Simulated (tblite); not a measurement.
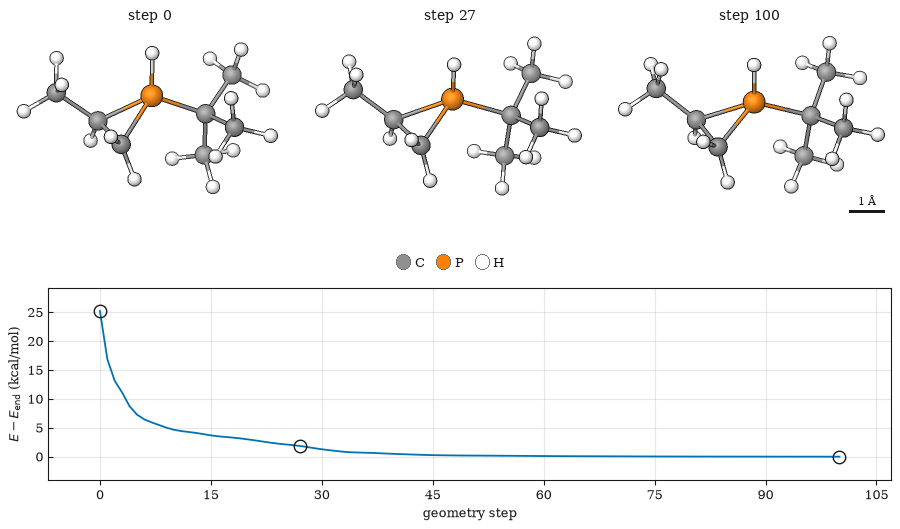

Frames of a relaxation of C7H16P (charge +1), marked on the history of the run. Style: ball-and-stick. Shown at a tilt.

The calculation used tblite, GFN2-xTB geometry optimisation, gas phase. 

What happens along the run?

Answer. The energy falls by 25.2 kcal/mol in 100 geometry steps. The largest move after the best rigid fit is that of an H atom, 0.63 Å. By element the largest moves are H 0.63 Å, C 0.26 Å, P 0.26 Å. Among the contacts that change: C–P 1.786 → 1.876 Å, C–P 1.767 → 1.819 Å, C–P 1.836 → 1.800 Å, C–H 1.119 → 1.083 Å. Among the angles between lasting bonds that change: C–P–C 111.2° → 121.2°, P–C–H 124.5° → 114.6°, C–P–H 119.3° → 109.4°. Groups turn about C–C by about 35°, C–C by about 25°. From step 0 to 27: an H atom moves most (0.45 Å), energy −23.3 kcal/mol. From step 27 to 100: an H atom moves most (0.33 Å), energy −1.86 kcal/mol.
